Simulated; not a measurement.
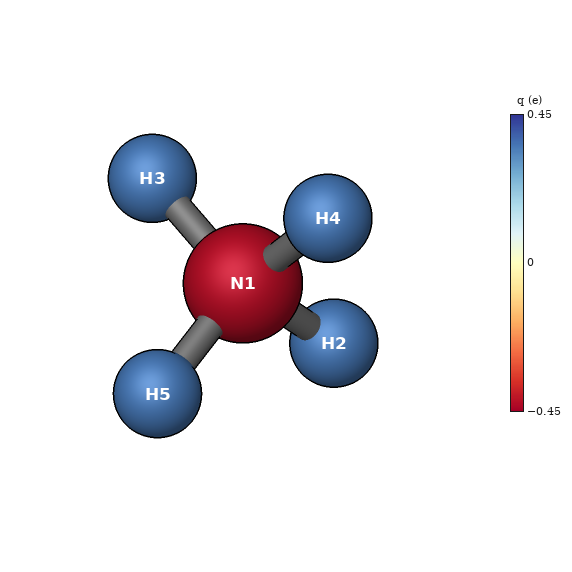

Atoms are coloured by their Mulliken charges. State: charge +1, singlet. The geometry was computed by an optimisation with PBE0-D4/def2-TZVP. No frequency run is at hand to confirm it as a minimum. Properties computed with RKS PBE0-D4/def2-TZVP.

List the Mulliken charges.

| atom | value (e) |
| --- | --- |
| N1 | −0.42 |
| H2 | 0.35 |
| H3 | 0.35 |
| H4 | 0.35 |
| H5 | 0.35 |

Mulliken values depend strongly on the basis set and can even reverse the polarity of a bond.

The PBE0-D4/def2-TZVP relaxation behind this (5 atoms in its input) took 1.2 s of wall time on 2 threads of Arm Neoverse V2. The host was shared, so the time is rough. The program was a development build.
